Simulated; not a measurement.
Run report: TaPH₄ClOF₃, molecular dynamics (part 1 of 3)

TaPH₄ClOF₃, computed with RKS LDA/def2-SVP.

It belongs to a series of runs on one base structure; here: dynamics from the highest image of the converged band.

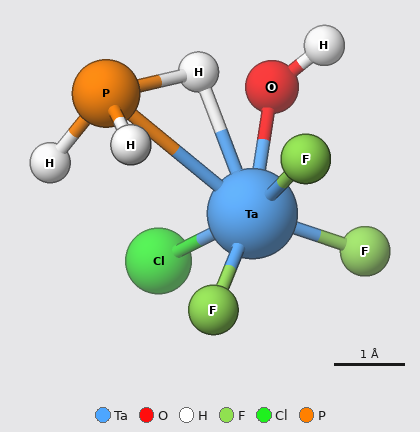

Fig. 1: The starting structure (ball-and-stick view, seen at a tilt). Sticks mark near contacts. Bond lengths as drawn: Cl–Ta 2.31 Å, F–Ta 1.86 to 1.89 Å, H–O 0.98 Å, H–P 1.43 to 1.68 Å, H–Ta 2.20 Å, O–Ta 2.05 Å and P–Ta 2.85 Å.

## Input file
```yaml
crystal:
  periodic: [false, false, false]
  atoms:
    - { symbol: Ta, position_ang: [0.007507, 0.119333, -0.434625] }
    - { symbol: O, position_ang: [1.967019, -0.410172, -0.147906] }
    - { symbol: H, position_ang: [2.403767, -0.553534, 0.716585] }
    - { symbol: F, position_ang: [0.229809, 1.153056, 1.128684] }
    - { symbol: Cl, position_ang: [0.015686, -0.768784, -2.566485] }
    - { symbol: F, position_ang: [-1.567521, 1.069643, -0.74282] }
    - { symbol: F, position_ang: [-0.499804, -1.412456, 0.490078] }
    - { symbol: P, position_ang: [1.680853, 2.202687, -1.43524] }
    - { symbol: H, position_ang: [1.00418, 1.902496, -2.661518] }
    - { symbol: H, position_ang: [0.595221, 2.85988, -0.767] }
    - { symbol: H, position_ang: [2.094782, 0.769651, -0.669152] }
basis:
  gaussian: { orbitals: def2-SVP }
hamiltonian:
  xc: lda
md:
  timestep: 0.5
  n_steps: 200
  ensemble: nve
  temperature: 100.0
  initial_velocities: maxwell_boltzmann
  seed: 10875
```

Launch command:
```bash
dft run input.yaml --threads 4 --pin off --max-ram 5120MiB --backend cpu --events-out ev --progress --plain --runs-dir out
```

## The program's output
```
Engine: dft, x86_64-unknown-linux-gnu
Functional definition: SPW92
  exchange = slater_x
  correlation = pw_c
1525 factors; their error is unknown
mean field evaluation 1: about -33464.5856 eV, gradient 7.5e1 eV
mean field evaluation 2: about -33279.5191 eV, gradient 2.7e2 eV
mean field evaluation 4: about -33472.8399 eV, gradient 2.7e1 eV
mean field evaluation 8: about -33474.2626 eV, gradient 5.0e-1 eV
mean field evaluation 16: about -33474.1912 eV, gradient 2.8e-3 eV
mean field -33474.19116862 eV, -1230.1538358251 hartree, gradient 6.7e-5 eV, S^2 0.000000; 0 other end points of the search recorded, 0 dependent functions left out
the calculation of the forces begins
reference -33474.19122998 eV, -1230.1538380801 hartree; 42, 42 occupied and 102, 102 virtual orbitals, 1525 factors
md step     0: t =     0.00 fs  T =   100.0 K  F+E_penalty+E_count = -33474.19116862 eV  E_kin = 0.116334 eV  conserved = -33474.07483462 eV  (32 SCF iters)
these checks for a lower state are left out or cut short: starts, cluster_reference, orbital_swaps, neighbouring_geometries, increment
1525 factors; their error is unknown
mean field -33474.18933003 eV, -1230.1537682583 hartree, gradient 2.0e-5 eV, S^2 0.000000; 0 other end points of the search recorded, 0 dependent functions left out
the calculation of the forces begins
reference -33474.18939138 eV, -1230.1537705128 hartree; 42, 42 occupied and 102, 102 virtual orbitals, 1525 factors
md step     1: t =     0.50 fs  T =    98.5 K  F+E_penalty+E_count = -33474.18933003 eV  E_kin = 0.114540 eV  conserved = -33474.07479045 eV  (33 SCF iters)
[... from here on the SCF iterations and repeated set-up lines of each step are left out, up to the last step ...]
md step     2: t =     1.00 fs  T =    94.1 K  F+E_penalty+E_count = -33474.18416451 eV  E_kin = 0.109468 eV  conserved = -33474.07469678 eV  (33 SCF iters)
md step     3: t =     1.50 fs  T =    88.1 K  F+E_penalty+E_count = -33474.17709850 eV  E_kin = 0.102511 eV  conserved = -33474.07458758 eV  (34 SCF iters)
md step     4: t =     2.00 fs  T =    81.9 K  F+E_penalty+E_count = -33474.16982275 eV  E_kin = 0.095326 eV  conserved = -33474.07449645 eV  (34 SCF iters)
md step     5: t =     2.50 fs  T =    76.8 K  F+E_penalty+E_count = -33474.16376324 eV  E_kin = 0.089317 eV  conserved = -33474.07444596 eV  (34 SCF iters)
md step     6: t =     3.00 fs  T =    73.3 K  F+E_penalty+E_count = -33474.15971554 eV  E_kin = 0.085272 eV  conserved = -33474.07444380 eV  (34 SCF iters)
md step     7: t =     3.50 fs  T =    71.6 K  F+E_penalty+E_count = -33474.15771970 eV  E_kin = 0.083238 eV  conserved = -33474.07448169 eV  (34 SCF iters)
md step     8: t =     4.00 fs  T =    71.0 K  F+E_penalty+E_count = -33474.15719064 eV  E_kin = 0.082652 eV  conserved = -33474.07453854 eV  (34 SCF iters)
md step     9: t =     4.50 fs  T =    71.1 K  F+E_penalty+E_count = -33474.15725362 eV  E_kin = 0.082667 eV  conserved = -33474.07458710 eV  (34 SCF iters)
md step    10: t =     5.00 fs  T =    71.0 K  F+E_penalty+E_count = -33474.15716963 eV  E_kin = 0.082565 eV  conserved = -33474.07460510 eV  (34 SCF iters)
md step    11: t =     5.50 fs  T =    70.6 K  F+E_penalty+E_count = -33474.15667336 eV  E_kin = 0.082085 eV  conserved = -33474.07458790 eV  (34 SCF iters)
md step    12: t =     6.00 fs  T =    70.0 K  F+E_penalty+E_count = -33474.15603981 eV  E_kin = 0.081487 eV  conserved = -33474.07455299 eV  (33 SCF iters)
md step    13: t =     6.50 fs  T =    69.9 K  F+E_penalty+E_count = -33474.15581143 eV  E_kin = 0.081280 eV  conserved = -33474.07453142 eV  (32 SCF iters)
md step    14: t =     7.00 fs  T =    70.3 K  F+E_penalty+E_count = -33474.15632706 eV  E_kin = 0.081781 eV  conserved = -33474.07454654 eV  (33 SCF iters)
md step    15: t =     7.50 fs  T =    71.2 K  F+E_penalty+E_count = -33474.15737286 eV  E_kin = 0.082778 eV  conserved = -33474.07459491 eV  (33 SCF iters)
md step    16: t =     8.00 fs  T =    71.9 K  F+E_penalty+E_count = -33474.15823582 eV  E_kin = 0.083590 eV  conserved = -33474.07464582 eV  (33 SCF iters)
md step    17: t =     8.50 fs  T =    71.8 K  F+E_penalty+E_count = -33474.15816543 eV  E_kin = 0.083504 eV  conserved = -33474.07466101 eV  (33 SCF iters)
md step    18: t =     9.00 fs  T =    70.8 K  F+E_penalty+E_count = -33474.15695183 eV  E_kin = 0.082332 eV  conserved = -33474.07461951 eV  (34 SCF iters)
md step    19: t =     9.50 fs  T =    69.4 K  F+E_penalty+E_count = -33474.15525133 eV  E_kin = 0.080722 eV  conserved = -33474.07452929 eV  (33 SCF iters)
md step    20: t =    10.00 fs  T =    68.8 K  F+E_penalty+E_count = -33474.15447030 eV  E_kin = 0.080048 eV  conserved = -33474.07442213 eV  (33 SCF iters)
md step    21: t =    10.50 fs  T =    70.4 K  F+E_penalty+E_count = -33474.15627826 eV  E_kin = 0.081940 eV  conserved = -33474.07433859 eV  (33 SCF iters)
md step    22: t =    11.00 fs  T =    75.4 K  F+E_penalty+E_count = -33474.16198520 eV  E_kin = 0.087674 eV  conserved = -33474.07431092 eV  (33 SCF iters)
md step    23: t =    11.50 fs  T =    84.0 K  F+E_penalty+E_count = -33474.17203914 eV  E_kin = 0.097687 eV  conserved = -33474.07435228 eV  (33 SCF iters)
md step    24: t =    12.00 fs  T =    95.7 K  F+E_penalty+E_count = -33474.18581377 eV  E_kin = 0.111359 eV  conserved = -33474.07445473 eV  (33 SCF iters)
md step    25: t =    12.50 fs  T =   109.3 K  F+E_penalty+E_count = -33474.20173521 eV  E_kin = 0.127143 eV  conserved = -33474.07459205 eV  (32 SCF iters)
md step    26: t =    13.00 fs  T =   122.9 K  F+E_penalty+E_count = -33474.21769895 eV  E_kin = 0.142971 eV  conserved = -33474.07472783 eV  (33 SCF iters)
md step    27: t =    13.50 fs  T =   134.8 K  F+E_penalty+E_count = -33474.23164964 eV  E_kin = 0.156823 eV  conserved = -33474.07482651 eV  (32 SCF iters)
md step    28: t =    14.00 fs  T =   143.8 K  F+E_penalty+E_count = -33474.24214425 eV  E_kin = 0.167278 eV  conserved = -33474.07486625 eV  (32 SCF iters)
md step    29: t =    14.50 fs  T =   149.4 K  F+E_penalty+E_count = -33474.24869280 eV  E_kin = 0.173843 eV  conserved = -33474.07484991 eV  (32 SCF iters)
md step    30: t =    15.00 fs  T =   152.1 K  F+E_penalty+E_count = -33474.25171194 eV  E_kin = 0.176905 eV  conserved = -33474.07480662 eV  (32 SCF iters)
md step    31: t =    15.50 fs  T =   152.4 K  F+E_penalty+E_count = -33474.25207950 eV  E_kin = 0.177305 eV  conserved = -33474.07477481 eV  (32 SCF iters)
md step    32: t =    16.00 fs  T =   151.1 K  F+E_penalty+E_count = -33474.25053184 eV  E_kin = 0.175752 eV  conserved = -33474.07477997 eV  (32 SCF iters)
md step    33: t =    16.50 fs  T =   148.3 K  F+E_penalty+E_count = -33474.24728512 eV  E_kin = 0.172475 eV  conserved = -33474.07481024 eV  (32 SCF iters)
md step    34: t =    17.00 fs  T =   143.9 K  F+E_penalty+E_count = -33474.24219100 eV  E_kin = 0.167367 eV  conserved = -33474.07482358 eV  (32 SCF iters)
md step    35: t =    17.50 fs  T =   138.0 K  F+E_penalty+E_count = -33474.23535204 eV  E_kin = 0.160578 eV  conserved = -33474.07477377 eV  (32 SCF iters)
md step    36: t =    18.00 fs  T =   131.6 K  F+E_penalty+E_count = -33474.22778924 eV  E_kin = 0.153145 eV  conserved = -33474.07464432 eV  (32 SCF iters)
md step    37: t =    18.50 fs  T =   126.5 K  F+E_penalty+E_count = -33474.22167255 eV  E_kin = 0.147208 eV  conserved = -33474.07446424 eV  (33 SCF iters)
md step    38: t =    19.00 fs  T =   125.1 K  F+E_penalty+E_count = -33474.21987930 eV  E_kin = 0.145582 eV  conserved = -33474.07429730 eV  (32 SCF iters)
md step    39: t =    19.50 fs  T =   129.6 K  F+E_penalty+E_count = -33474.22502805 eV  E_kin = 0.150814 eV  conserved = -33474.07421367 eV  (32 SCF iters)
md step    40: t =    20.00 fs  T =   141.1 K  F+E_penalty+E_count = -33474.23841622 eV  E_kin = 0.164158 eV  conserved = -33474.07425777 eV  (33 SCF iters)
md step    41: t =    20.50 fs  T =   159.0 K  F+E_penalty+E_count = -33474.25934857 eV  E_kin = 0.184921 eV  conserved = -33474.07442778 eV  (31 SCF iters)
md step    42: t =    21.00 fs  T =   180.9 K  F+E_penalty+E_count = -33474.28516519 eV  E_kin = 0.210489 eV  conserved = -33474.07467586 eV  (31 SCF iters)
md step    43: t =    21.50 fs  T =   203.8 K  F+E_penalty+E_count = -33474.31196820 eV  E_kin = 0.237041 eV  conserved = -33474.07492740 eV  (31 SCF iters)
md step    44: t =    22.00 fs  T =   224.1 K  F+E_penalty+E_count = -33474.33576561 eV  E_kin = 0.260657 eV  conserved = -33474.07510862 eV  (32 SCF iters)
md step    45: t =    22.50 fs  T =   239.4 K  F+E_penalty+E_count = -33474.35361855 eV  E_kin = 0.278448 eV  conserved = -33474.07517100 eV  (32 SCF iters)
md step    46: t =    23.00 fs  T =   248.7 K  F+E_penalty+E_count = -33474.36440653 eV  E_kin = 0.289300 eV  conserved = -33474.07510675 eV  (32 SCF iters)
md step    47: t =    23.50 fs  T =   252.7 K  F+E_penalty+E_count = -33474.36895943 eV  E_kin = 0.294007 eV  conserved = -33474.07495280 eV  (32 SCF iters)
md step    48: t =    24.00 fs  T =   253.3 K  F+E_penalty+E_count = -33474.36950310 eV  E_kin = 0.294726 eV  conserved = -33474.07477686 eV  (32 SCF iters)
md step    49: t =    24.50 fs  T =   252.7 K  F+E_penalty+E_count = -33474.36863142 eV  E_kin = 0.293983 eV  conserved = -33474.07464837 eV  (32 SCF iters)
md step    50: t =    25.00 fs  T =   252.4 K  F+E_penalty+E_count = -33474.36825488 eV  E_kin = 0.293651 eV  conserved = -33474.07460367 eV  (31 SCF iters)
md step    51: t =    25.50 fs  T =   253.1 K  F+E_penalty+E_count = -33474.36903329 eV  E_kin = 0.294401 eV  conserved = -33474.07463203 eV  (31 SCF iters)
md step    52: t =    26.00 fs  T =   254.3 K  F+E_penalty+E_count = -33474.37053113 eV  E_kin = 0.295845 eV  conserved = -33474.07468639 eV  (32 SCF iters)
md step    53: t =    26.50 fs  T =   255.5 K  F+E_penalty+E_count = -33474.37192149 eV  E_kin = 0.297207 eV  conserved = -33474.07471480 eV  (32 SCF iters)
md step    54: t =    27.00 fs  T =   256.2 K  F+E_penalty+E_count = -33474.37277255 eV  E_kin = 0.298084 eV  conserved = -33474.07468814 eV  (32 SCF iters)
md step    55: t =    27.50 fs  T =   256.9 K  F+E_penalty+E_count = -33474.37349641 eV  E_kin = 0.298886 eV  conserved = -33474.07461005 eV  (32 SCF iters)
md step    56: t =    28.00 fs  T =   258.6 K  F+E_penalty+E_count = -33474.37530530 eV  E_kin = 0.300797 eV  conserved = -33474.07450855 eV  (32 SCF iters)
md step    57: t =    28.50 fs  T =   262.5 K  F+E_penalty+E_count = -33474.37978382 eV  E_kin = 0.305363 eV  conserved = -33474.07442126 eV  (32 SCF iters)
md step    58: t =    29.00 fs  T =   269.8 K  F+E_penalty+E_count = -33474.38830271 eV  E_kin = 0.313921 eV  conserved = -33474.07438216 eV  (32 SCF iters)
md step    59: t =    29.50 fs  T =   281.2 K  F+E_penalty+E_count = -33474.40148894 eV  E_kin = 0.327077 eV  conserved = -33474.07441211 eV  (32 SCF iters)
md step    60: t =    30.00 fs  T =   296.0 K  F+E_penalty+E_count = -33474.41890429 eV  E_kin = 0.344390 eV  conserved = -33474.07451416 eV  (31 SCF iters)
md step    61: t =    30.50 fs  T =   313.2 K  F+E_penalty+E_count = -33474.43901455 eV  E_kin = 0.364343 eV  conserved = -33474.07467200 eV  (33 SCF iters)
md step    62: t =    31.00 fs  T =   330.6 K  F+E_penalty+E_count = -33474.45946821 eV  E_kin = 0.384616 eV  conserved = -33474.07485202 eV  (32 SCF iters)
md step    63: t =    31.50 fs  T =   346.1 K  F+E_penalty+E_count = -33474.47763234 eV  E_kin = 0.402620 eV  conserved = -33474.07501281 eV  (32 SCF iters)
md step    64: t =    32.00 fs  T =   357.7 K  F+E_penalty+E_count = -33474.49124066 eV  E_kin = 0.416123 eV  conserved = -33474.07511757 eV  (32 SCF iters)
md step    65: t =    32.50 fs  T =   364.3 K  F+E_penalty+E_count = -33474.49895325 eV  E_kin = 0.423807 eV  conserved = -33474.07514588 eV  (32 SCF iters)
md step    66: t =    33.00 fs  T =   365.8 K  F+E_penalty+E_count = -33474.50065473 eV  E_kin = 0.425559 eV  conserved = -33474.07509569 eV  (32 SCF iters)
md step    67: t =    33.50 fs  T =   363.2 K  F+E_penalty+E_count = -33474.49745785 eV  E_kin = 0.422481 eV  conserved = -33474.07497678 eV  (32 SCF iters)
md step    68: t =    34.00 fs  T =   358.2 K  F+E_penalty+E_count = -33474.49151421 eV  E_kin = 0.416709 eV  conserved = -33474.07480536 eV  (31 SCF iters)
md step    69: t =    34.50 fs  T =   353.4 K  F+E_penalty+E_count = -33474.48571731 eV  E_kin = 0.411107 eV  conserved = -33474.07461016 eV  (32 SCF iters)
md step    70: t =    35.00 fs  T =   351.4 K  F+E_penalty+E_count = -33474.48323118 eV  E_kin = 0.408791 eV  conserved = -33474.07443979 eV  (32 SCF iters)
md step    71: t =    35.50 fs  T =   354.5 K  F+E_penalty+E_count = -33474.48675045 eV  E_kin = 0.412397 eV  conserved = -33474.07435341 eV  (32 SCF iters)
md step    72: t =    36.00 fs  T =   363.8 K  F+E_penalty+E_count = -33474.49763725 eV  E_kin = 0.423248 eV  conserved = -33474.07438918 eV  (32 SCF iters)
md step    73: t =    36.50 fs  T =   378.9 K  F+E_penalty+E_count = -33474.51536985 eV  E_kin = 0.440832 eV  conserved = -33474.07453766 eV  (32 SCF iters)
md step    74: t =    37.00 fs  T =   397.9 K  F+E_penalty+E_count = -33474.53767927 eV  E_kin = 0.462934 eV  conserved = -33474.07474505 eV  (31 SCF iters)
md step    75: t =    37.50 fs  T =   418.1 K  F+E_penalty+E_count = -33474.56132821 eV  E_kin = 0.486383 eV  conserved = -33474.07494529 eV  (31 SCF iters)
md step    76: t =    38.00 fs  T =   436.7 K  F+E_penalty+E_count = -33474.58308720 eV  E_kin = 0.507994 eV  conserved = -33474.07509297 eV  (31 SCF iters)
md step    77: t =    38.50 fs  T =   451.5 K  F+E_penalty+E_count = -33474.60043928 eV  E_kin = 0.525265 eV  conserved = -33474.07517402 eV  (31 SCF iters)
md step    78: t =    39.00 fs  T =   461.3 K  F+E_penalty+E_count = -33474.61184784 eV  E_kin = 0.536654 eV  conserved = -33474.07519360 eV  (31 SCF iters)
md step    79: t =    39.50 fs  T =   465.5 K  F+E_penalty+E_count = -33474.61674161 eV  E_kin = 0.541583 eV  conserved = -33474.07515823 eV  (31 SCF iters)
md step    80: t =    40.00 fs  T =   464.5 K  F+E_penalty+E_count = -33474.61546264 eV  E_kin = 0.540395 eV  conserved = -33474.07506747 eV  (31 SCF iters)
md step    81: t =    40.50 fs  T =   459.3 K  F+E_penalty+E_count = -33474.60928517 eV  E_kin = 0.534363 eV  conserved = -33474.07492202 eV  (31 SCF iters)
md step    82: t =    41.00 fs  T =   451.8 K  F+E_penalty+E_count = -33474.60039087 eV  E_kin = 0.525653 eV  conserved = -33474.07473748 eV  (33 SCF iters)
md step    83: t =    41.50 fs  T =   444.4 K  F+E_penalty+E_count = -33474.59159188 eV  E_kin = 0.517039 eV  conserved = -33474.07455282 eV  (31 SCF iters)
md step    84: t =    42.00 fs  T =   439.5 K  F+E_penalty+E_count = -33474.58571212 eV  E_kin = 0.511295 eV  conserved = -33474.07441754 eV  (31 SCF iters)
md step    85: t =    42.50 fs  T =   438.8 K  F+E_penalty+E_count = -33474.58482993 eV  E_kin = 0.510466 eV  conserved = -33474.07436401 eV  (31 SCF iters)
md step    86: t =    43.00 fs  T =   443.0 K  F+E_penalty+E_count = -33474.58978205 eV  E_kin = 0.515393 eV  conserved = -33474.07438953 eV  (31 SCF iters)
md step    87: t =    43.50 fs  T =   451.9 K  F+E_penalty+E_count = -33474.60019971 eV  E_kin = 0.525738 eV  conserved = -33474.07446136 eV  (31 SCF iters)
md step    88: t =    44.00 fs  T =   464.6 K  F+E_penalty+E_count = -33474.61498833 eV  E_kin = 0.540444 eV  conserved = -33474.07454406 eV  (31 SCF iters)
md step    89: t =    44.50 fs  T =   479.9 K  F+E_penalty+E_count = -33474.63286713 eV  E_kin = 0.558245 eV  conserved = -33474.07462233 eV  (31 SCF iters)
md step    90: t =    45.00 fs  T =   496.8 K  F+E_penalty+E_count = -33474.65262493 eV  E_kin = 0.577921 eV  conserved = -33474.07470368 eV  (31 SCF iters)
```

Cost: the LDA/def2-SVP dynamics run behind this (11 atoms in its input) took 6.8 min on 4 threads of Intel Xeon Platinum 8259CL (Skylake/Cascade Lake), with a peak memory of 0.25 GiB. The host was shared with other jobs. The program was a development build.
